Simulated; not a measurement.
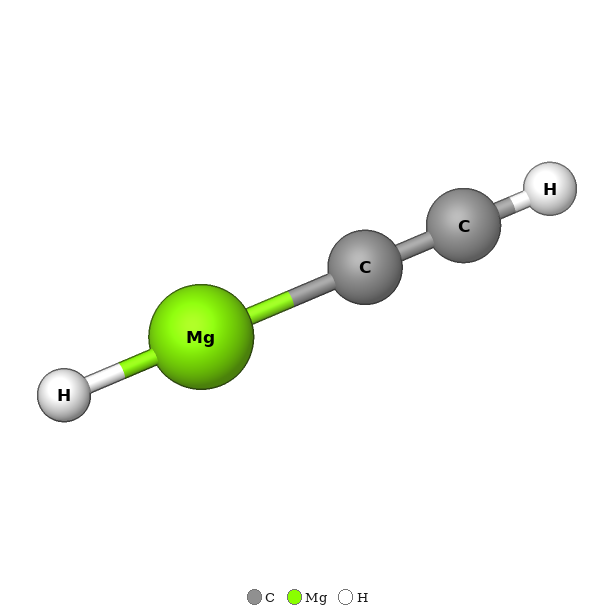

The geometry was computed by an optimisation with PBE0-D4/def2-TZVP. No frequency run is at hand to confirm it as a minimum. Method: RKS PBE0-D4/def2-TZVPP.

Computed properties:

The species is C₂H₂Mg.
- HOMO energy (Kohn–Sham orbital): −7.69 eV
- LUMO energy (Kohn–Sham orbital): −0.64 eV
- HOMO–LUMO gap: 7.05 eV

Time and hardware: the PBE0-D4/def2-TZVPP run behind this (5 atoms in its input) needed 0.85 s of wall time on 2 threads of Arm Neoverse V2. The host was shared, so the time is rough. The program was a development build.
